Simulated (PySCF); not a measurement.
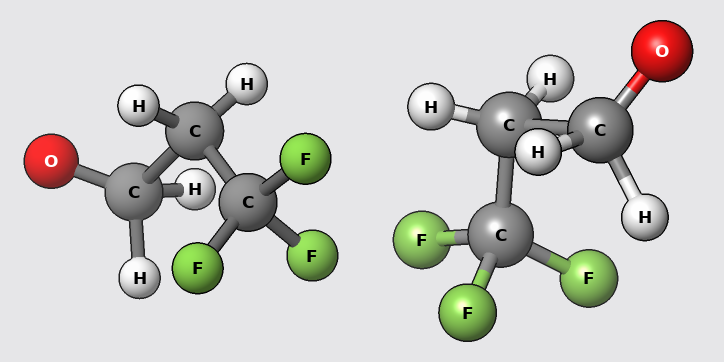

Two views of one molecule.

Charge −1, singlet. Geometry: a frame of a GFN2-xTB molecular-dynamics simulation, not a minimum.

> Which formula does it have?

C3H4F3O(-), 11 atoms: 3 carbon, 4 hydrogen, 3 fluorine and 1 oxygen.

> Name functional groups in it.

Among them: C–F bond.

> Give a SMILES string for it.

[O-]CCC(F)(F)F

> How many bonds of each kind are drawn?

4 C–H, 3 C–F, 2 C–C, 1 C–O.

Run time: the PBE0/pcSseg-1 NMR shielding run behind this (11 atoms in its input) needed 25 s of wall time on one thread (processor not recorded).
